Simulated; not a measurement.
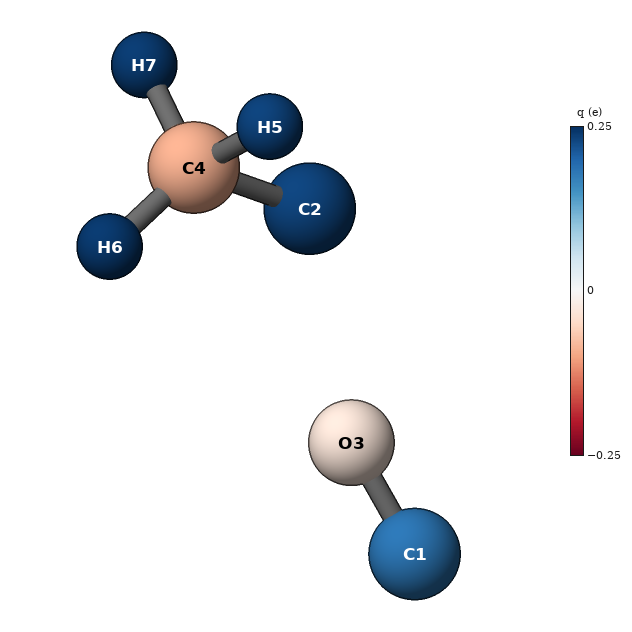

Atoms are coloured by their Mulliken charges. State: charge +1, singlet. Computed geometry: PBE-D4/def2-SVP optimisation. No frequency run is at hand to confirm it as a minimum. Method: RKS PBE-D4/def2-SVP.

Which atom carries the highest charge (most positive or least negative)?

H6, H7 (0.24 e).

And the lowest?

C4 (−0.09 e).

List the Mulliken charges.

```csv
atom,value (e)
C1,0.18
C2,0.23
O3,−0.03
C4,−0.09
H5,0.23
H6,0.24
H7,0.24
```

Mulliken values depend strongly on the basis set and can even reverse the polarity of a bond.

The run behind this (7 atoms in its input) took 24 s (wall time) on 2 threads of Arm Neoverse V1. The host was shared, and the program was a development build.
